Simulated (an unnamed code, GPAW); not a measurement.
# 1T-MnI2 bilayer, AA in an electric field, part 2 of 3

Wanted: the out-of-plane polarisability of 1T-MnI2 bilayer, AA.

GPAW 26.7.0 and the unnamed code; unnamed-code plane waves; layer without images along its normal, relaxation of atoms and in-plane cell, with D3(BJ) dispersion (the session's first sound run).

So far. Step 2 (Relaxing the atoms): The relaxation lowered the energy of the cell by 0.958 eV.

## (3) The slab's potential

With the geometry fixed, the planar mean of the potential gives the vacuum level on each side.

This step: GPAW, PAW setups; slab in vacuum (GPAW 26.7.0).

The cell differs from the one that the last finished run ended in (c 43.414 → 26.050 Å).

Input file run.py:

```python
import json
import numpy as np
from ase import Atoms
from gpaw import GPAW, PW

slab = Atoms(
    ['I', 'Mn', 'I', 'I', 'Mn', 'I'],
    positions=[
        [2.03756, 1.17638, 8.00000],
        [0.00000, 0.00000, 9.66533],
        [0.00000, 2.35277, 11.32509],
        [2.03756, 1.17638, 14.72515],
        [-0.00000, -0.00000, 16.38492],
        [0.00000, 2.35277, 18.05025]],
    cell=[[4.07511, -0.0, -0.0], [-2.03756, 3.52915, -0.0], [-0.0, -0.0, 26.0502]],
    pbc=[True, True, False],
    magmoms=[0.0, 4.0, 0.0, 0.0, -4.0, 0.0])

slab.calc = GPAW(mode=PW(400), xc='PBE', kpts={'size': (9, 9, 1), 'gamma': True},
                 occupations={'name': 'fermi-dirac', 'width': 0.05}, nbands='140%',
                 convergence={'density': 1e-05}, maxiter=200,
                 poissonsolver={'dipolelayer': 'xy'},
                 symmetry={'tolerance': 1e-3}, txt='slab.txt')
result = {}
energy = slab.get_potential_energy()
fermi = slab.calc.get_fermi_level()
v = slab.calc.get_electrostatic_potential().mean((0, 1)) - fermi
n = slab.calc.get_pseudo_density().mean((0, 1))
L = slab.cell[2, 2]
z = np.arange(len(v)) * L / len(v)
low, high = slab.positions[:, 2].min(), slab.positions[:, 2].max()
below, above = np.interp([low - 5.8, high + 5.8], z, v)
slopes = [np.interp(x, z, np.gradient(v, z)) for x in (low - 5.8, high + 5.8)]
eps = np.array([[slab.calc.get_eigenvalues(k, s) for k in range(len(slab.calc.get_ibz_k_points()))]
                for s in range(slab.calc.get_number_of_spins())]) - fermi
top, bottom = eps[eps < 0].max(), eps[eps > 0].min()
dipole = slab.get_dipole_moment()[2]
print(f'energy {energy:.4f} eV, Fermi level {fermi:.4f} eV, dipole {dipole:.5f} e A')
print(f'potential 5.8 A off the faces, from the Fermi level: lower {below:.4f} eV, upper {above:.4f} eV')
print(f'slope of the potential there: lower {slopes[0]:.5f}, upper {slopes[1]:.5f} eV/A')
print(f'nearest levels on the mesh: {top:.4f} and {bottom:.4f} eV')
print('magnetic moment', round(slab.get_magnetic_moment(), 3))
result.update(energy=energy, fermi=fermi, dipole=dipole, below=below, above=above, slopes=slopes, edges=[top, bottom],
              z=z.tolist(), v=v.tolist(), n=n.tolist(), positions=slab.positions.tolist(),
              forces=slab.get_forces(apply_constraint=False).tolist(), moments=slab.get_magnetic_moments().tolist())
json.dump(result, open('result.json', 'w'))
```

The run is started by

```console
$ OMP_NUM_THREADS=1 OPENBLAS_NUM_THREADS=1 python run.py
```

Output:

```text
energy -27.7777 eV, Fermi level 0.0952 eV, dipole 0.00039 e A
potential 5.8 A off the faces, from the Fermi level: lower 4.7878 eV, upper 4.7877 eV
slope of the potential there: lower -0.00006, upper 0.00006 eV/A
nearest levels on the mesh: -0.4907 and 0.5228 eV
magnetic moment -0.0
```

Numbers from this step:

```
dipole along the normal                    : 3.95e-4 e·Å
levels nearest the Fermi level on the mesh : -0.4907, 0.5228 eV from the Fermi level
upper work function                        : 4.788 eV
lower work function                        : 4.788 eV
site moments                               : 0.08581, 4.251, 0.08383, -0.08383, -4.251, -0.08581 μB
upper ionisation energy                    : 5.278 eV
sum of the site moments                    : 0 μB
```

The electrostatic potential energy of an electron (without an applied field's), less the Fermi level, planar mean oscillates, so the rows of the table below give means over windows of 2 Å about each position, cut where the curve ends. Its maxima inside the range that stand out by 2 % of the span (Å: eV): 9.0: -2.67, 10.4: -2.77, 13.0: 4.04, 15.6: -2.77, 17.1: -2.67. Its minima: 8.0: -15.5, 9.7: -7.20, 11.4: -15.5, 14.7: -15.5, 16.4: -7.20, 18.0: -15.5.

Table of electrostatic potential energy of an electron (without an applied field's), less the Fermi level, planar mean by z; means over each step:

```csv
z (Å),"electrostatic potential energy of an electron (without an applied field's), less the Fermi level, planar mean (eV)"
0,4.79
2,4.79
4,4.79
6,4.30
8,-7.32
10,-5.22
12,-4.39
14,-4.01
16,-5.44
18,-7.43
20,4.22
22,4.79
24,4.79
```

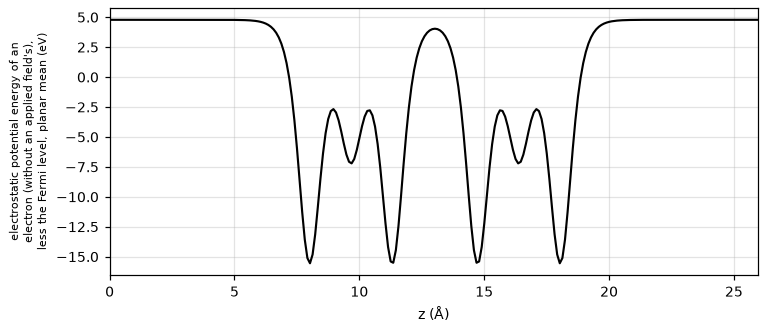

Electrostatic potential energy of an electron (without an applied field's), less the Fermi level, planar mean, plotted against z.

The pseudo valence density, planar mean oscillates, so the rows of the table below give means over windows of 2.29 Å about each position, cut where the curve ends. Its maxima inside the range that stand out by 2 % of the span (Å: e/Å³): 7.5: 0.268, 8.5: 0.310, 9.6: 1.23, 10.8: 0.308, 11.9: 0.264, 14.2: 0.264, 15.2: 0.308, 16.5: 1.23, 17.5: 0.310, 18.5: 0.268. Its minima: 7.9: 0.141, 9.0: 0.282, 10.4: 0.277, 11.3: 0.145, 13.1: 0.0373, 14.8: 0.145, 15.6: 0.277, 17.1: 0.282, 18.1: 0.141.

The pseudo valence density, planar mean by z; means over each step:

```csv
z (Å),"pseudo valence density, planar mean (e/Å³)"
3.44,1.7e-5
5.72,0.0141
8.02,0.233
10.30,0.533
12.59,0.121
14.88,0.263
17.18,0.508
19.46,0.0883
21.75,2.1e-4
24.04,0
```

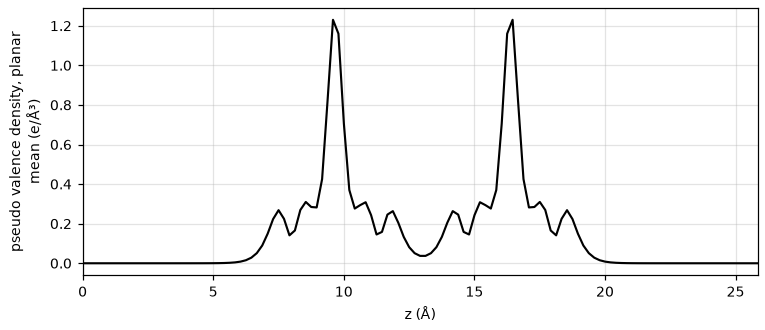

Pseudo valence density, planar mean against z.

Site moment by atom:

```csv
atom,site moment (μB)
I1,0.09
Mn2,4.25
I3,0.08
I4,-0.08
Mn5,-4.25
I6,-0.09
```

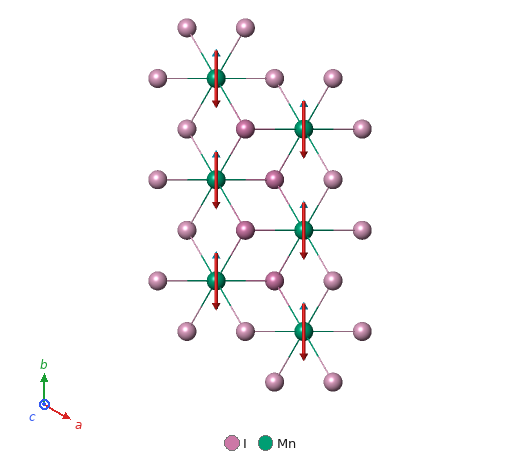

Site moment as arrows, the longest 4.25 μB. Up and down stand for the sign. Arrows give size and sign along the axis of quantisation, drawn up and down the page. The two directions have two colours. 1×2×1 cells are drawn. Some periodic images of atoms are drawn too.

Force by atom:

```csv
atom,x (eV/Å),y (eV/Å),z (eV/Å),size
I1,0.000,0.000,-0.120,0.120
Mn2,0.000,0.000,-0.037,0.037
I3,0.000,0.000,0.003,0.003
I4,0.000,0.000,-0.003,0.003
Mn5,0.000,0.000,0.037,0.037
I6,0.000,0.000,0.120,0.120
```

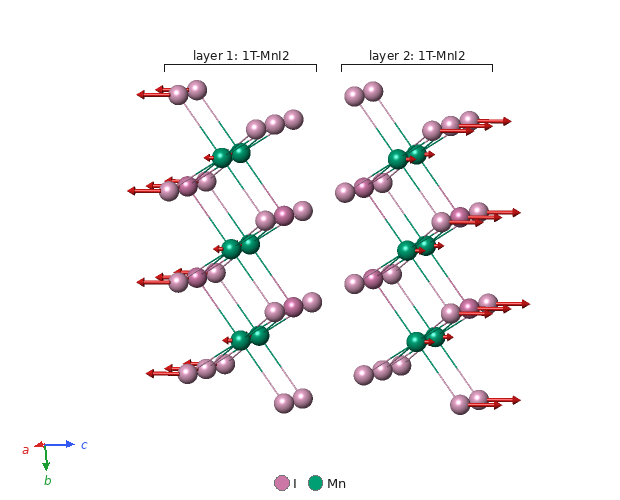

Force as arrows, the longest 0.120 eV/Å. 1×2×1 cells are drawn. Some periodic images of atoms are drawn too.

The layer is gapped, so the Fermi level lies somewhere inside the gap, set by smearing and numerics, and these work functions are no property of the material; the band edges below the vacuum level are. The potential is flat to 5.5e-5 eV/Å where it is read, so the vacuum is wide enough. The geometry is the other program's minimum (found with a dispersion term); here the largest force on a free atom is 0.12 eV/Å.

## (4) In a field

A uniform field along the normal polarises the slab; the atoms stay fixed, so this is the electronic response alone.

Changes to run.py since step 3:

```diff
@@ -4,2 +4,3 @@
 from gpaw import GPAW, PW
+from gpaw.external import ConstantElectricField
 
@@ -22,2 +23,3 @@
                  poissonsolver={'dipolelayer': 'xy'},
+                 external=ConstantElectricField(-0.2, [0, 0, 1]),
                  symmetry={'tolerance': 1e-3}, txt='slab.txt')
```

Output:

```text
energy -27.7948 eV, Fermi level 0.0953 eV, dipole -0.17225 e A
potential 5.8 A off the faces, from the Fermi level: lower 3.7051 eV, upper 5.8733 eV
slope of the potential there: lower -0.00013, upper -0.00000 eV/A
nearest levels on the mesh: -0.3604 and 0.3923 eV
magnetic moment -0.0
```

This step gave:

```yaml
dipole_along_the_normal: -0.1722 e·Å
levels_nearest_the_fermi_level_on_the_mesh: -0.3604, 0.3923 eV from the Fermi level
site_moments: 0.08723, 4.251, 0.08204, -0.08553, -4.250, -0.08432 μB
potential_below_the_slab_the_applied_field_s_own_ramp_left_out: 3.705 eV from the Fermi level
potential_above_the_slab_the_applied_field_s_own_ramp_left_out: 5.873 eV from the Fermi level
```

The electrostatic potential energy of an electron (without an applied field's), less the Fermi level, planar mean oscillates, so the rows of the table below give means over windows of 2.5 Å about each position, cut where the curve ends. Its maxima inside the range that stand out by 2 % of the span (Å: eV): 9.0: -3.33, 10.4: -3.19, 13.0: 4.04, 15.6: -2.36, 17.1: -2.01, 24.3: 5.87. Its minima: 8.0: -16.4, 9.7: -7.74, 11.4: -15.7, 14.7: -15.3, 16.4: -6.67, 18.0: -14.7.

Table of electrostatic potential energy of an electron (without an applied field's), less the Fermi level, planar mean by z; means over each step:

```csv
z (Å),"electrostatic potential energy of an electron (without an applied field's), less the Fermi level, planar mean (eV)"
0.0,3.87
2.5,3.71
5.0,3.67
7.5,-5.39
10.0,-6.30
12.5,-1.23
15.0,-6.59
17.5,-6.88
20.0,4.91
22.5,5.87
25.0,5.82
```

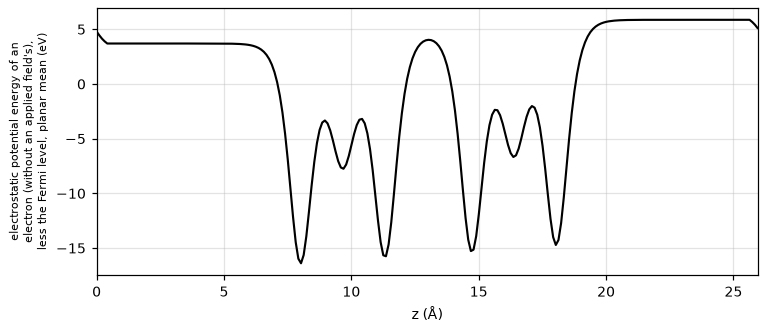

Electrostatic potential energy of an electron (without an applied field's), less the Fermi level, planar mean against z.

Force by atom:

```csv
atom,x (eV/Å),y (eV/Å),z (eV/Å),size
I1,0.000,0.000,-0.091,0.091
Mn2,0.000,0.000,-0.095,0.095
I3,0.000,0.000,0.032,0.032
I4,0.000,0.000,0.024,0.024
Mn5,0.000,0.000,-0.021,0.021
I6,0.000,0.000,0.152,0.152
```

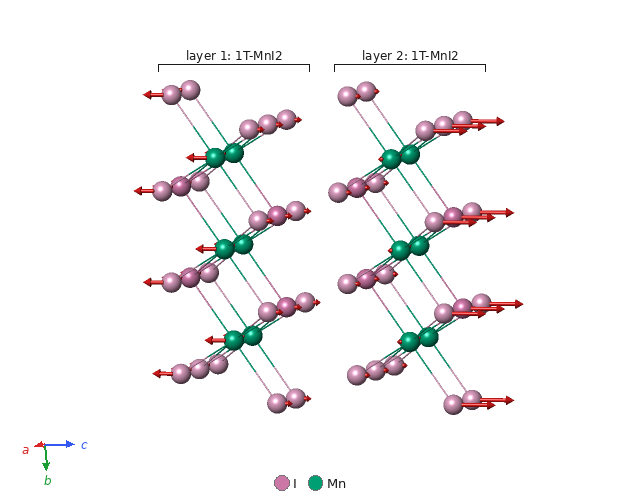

Force as arrows, the longest 0.152 eV/Å. 1×2×1 cells are drawn. Some periodic images of atoms are drawn too.

The dipole is now -0.172 e Å, against 3.9e-4 in the run without a field.

## (5) In a field

Changes to run.py since step 4:

```diff
@@ -23,3 +23,3 @@
                  poissonsolver={'dipolelayer': 'xy'},
-                 external=ConstantElectricField(-0.2, [0, 0, 1]),
+                 external=ConstantElectricField(-0.1, [0, 0, 1]),
                  symmetry={'tolerance': 1e-3}, txt='slab.txt')
```

Output:

```text
energy -27.7819 eV, Fermi level 0.0955 eV, dipole -0.08608 e A
potential 5.8 A off the faces, from the Fermi level: lower 4.2461 eV, upper 5.3297 eV
slope of the potential there: lower -0.00009, upper 0.00003 eV/A
nearest levels on the mesh: -0.4255 and 0.4574 eV
magnetic moment -0.0
```

This step gave:

| Quantity | Value |
| --- | --- |
| dipole along the normal | -0.08608 e·Å |
| levels nearest the Fermi level on the mesh | -0.4255, 0.4574 eV from the Fermi level |
| site moments | 0.08652, 4.251, 0.08295, -0.08469, -4.250, -0.08507 μB |
| potential below the slab, the applied field's own ramp left out | 4.246 eV from the Fermi level |
| potential above the slab, the applied field's own ramp left out | 5.330 eV from the Fermi level |

The electrostatic potential energy of an electron (without an applied field's), less the Fermi level, planar mean oscillates, so the rows of the table below give means over windows of 2.5 Å about each position, cut where the curve ends. Its maxima inside the range that stand out by 2 % of the span (Å: eV): 9.0: -3.00, 10.4: -2.98, 13.0: 4.04, 15.6: -2.57, 17.1: -2.34. Its minima: 8.0: -16.0, 9.7: -7.47, 11.4: -15.6, 14.7: -15.4, 16.4: -6.93, 18.0: -15.1.

The electrostatic potential energy of an electron (without an applied field's), less the Fermi level, planar mean by z; means over each step:

```csv
z (Å),"electrostatic potential energy of an electron (without an applied field's), less the Fermi level, planar mean (eV)"
0.0,4.33
2.5,4.25
5.0,4.21
7.5,-4.93
10.0,-6.06
12.5,-1.20
15.0,-6.74
17.5,-7.25
20.0,4.38
22.5,5.33
25.0,5.31
```

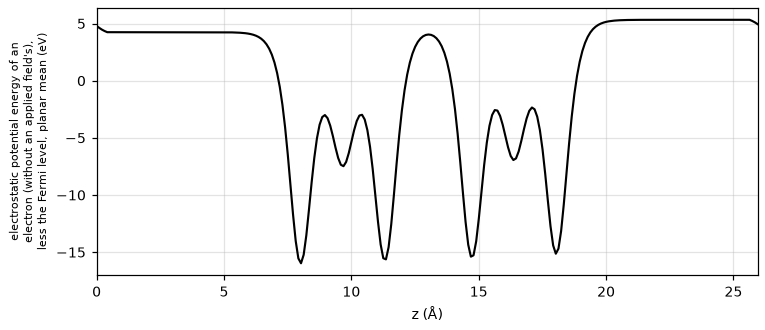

Electrostatic potential energy of an electron (without an applied field's), less the Fermi level, planar mean against z.

Force by atom:

```csv
atom,x (eV/Å),y (eV/Å),z (eV/Å),size
I1,0.000,0.000,-0.106,0.106
Mn2,0.000,0.000,-0.066,0.066
I3,0.000,0.000,0.018,0.018
I4,0.000,0.000,0.011,0.011
Mn5,0.000,0.000,0.007,0.007
I6,0.000,0.000,0.136,0.136
```

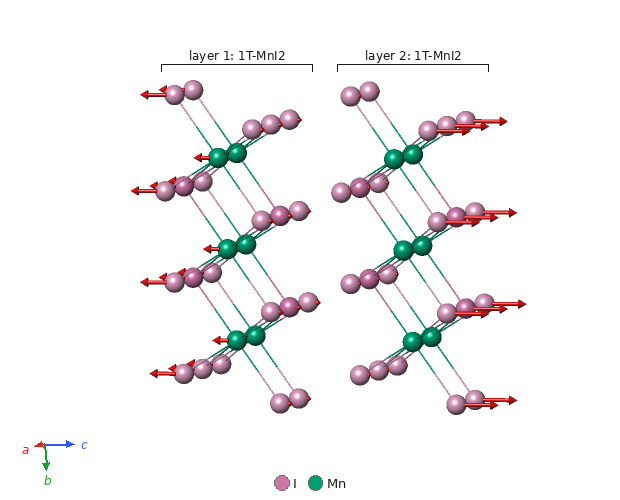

Force as arrows, the longest 0.136 eV/Å. 1×2×1 cells are drawn. Some periodic images of atoms are drawn too.

The dipole is now -0.0861 e Å, against 3.9e-4 in the run without a field.

## (6) Field on

Changes to run.py since step 5:

```diff
@@ -23,3 +23,3 @@
                  poissonsolver={'dipolelayer': 'xy'},
-                 external=ConstantElectricField(-0.1, [0, 0, 1]),
+                 external=ConstantElectricField(-0.05, [0, 0, 1]),
                  symmetry={'tolerance': 1e-3}, txt='slab.txt')
```

Output:

```text
energy -27.7786 eV, Fermi level 0.0954 eV, dipole -0.04303 e A
potential 5.8 A off the faces, from the Fermi level: lower 4.5169 eV, upper 5.0586 eV
slope of the potential there: lower -0.00008, upper 0.00004 eV/A
nearest levels on the mesh: -0.4581 and 0.4901 eV
magnetic moment 0.0
```

## (7) Field on

Changes to run.py since step 6:

```diff
@@ -23,3 +23,3 @@
                  poissonsolver={'dipolelayer': 'xy'},
-                 external=ConstantElectricField(-0.05, [0, 0, 1]),
+                 external=ConstantElectricField(0.05, [0, 0, 1]),
                  symmetry={'tolerance': 1e-3}, txt='slab.txt')
```

Output:

```text
energy -27.7786 eV, Fermi level 0.0954 eV, dipole 0.04304 e A
potential 5.8 A off the faces, from the Fermi level: lower 5.0586 eV, upper 4.5168 eV
slope of the potential there: lower -0.00004, upper 0.00008 eV/A
nearest levels on the mesh: -0.4581 and 0.4901 eV
magnetic moment -0.0
```

## (8) Field on

Changes to run.py since step 7:

```diff
@@ -23,3 +23,3 @@
                  poissonsolver={'dipolelayer': 'xy'},
-                 external=ConstantElectricField(0.05, [0, 0, 1]),
+                 external=ConstantElectricField(0.1, [0, 0, 1]),
                  symmetry={'tolerance': 1e-3}, txt='slab.txt')
```

Output:

```text
energy -27.7819 eV, Fermi level 0.0955 eV, dipole 0.08608 e A
potential 5.8 A off the faces, from the Fermi level: lower 5.3297 eV, upper 4.2461 eV
slope of the potential there: lower -0.00003, upper 0.00009 eV/A
nearest levels on the mesh: -0.4255 and 0.4574 eV
magnetic moment 0.0
```

The dipole is now 0.0861 e Å, against 3.9e-4 in the run without a field.

## (9) In a field

Changes to run.py since step 8:

```diff
@@ -23,3 +23,3 @@
                  poissonsolver={'dipolelayer': 'xy'},
-                 external=ConstantElectricField(0.1, [0, 0, 1]),
+                 external=ConstantElectricField(0.2, [0, 0, 1]),
                  symmetry={'tolerance': 1e-3}, txt='slab.txt')
```

Output:

```text
energy -27.7948 eV, Fermi level 0.0953 eV, dipole 0.17225 e A
potential 5.8 A off the faces, from the Fermi level: lower 5.8733 eV, upper 3.7051 eV
slope of the potential there: lower 0.00000, upper 0.00013 eV/A
nearest levels on the mesh: -0.3604 and 0.3923 eV
magnetic moment 0.0
```

The dipole is now 0.172 e Å, against 3.9e-4 in the run without a field.

(Continued in part 3 of 3.)

[Logs are printed without paths, hosts, clocks, repeated set-up lines and the standing remarks that a program may print on its own settings, such as how far it seeks lower states.]

[Hosts, paths, dates, database ids (printed as entryN), source tags and the programs' standing remarks are cut or masked in the printed files.]
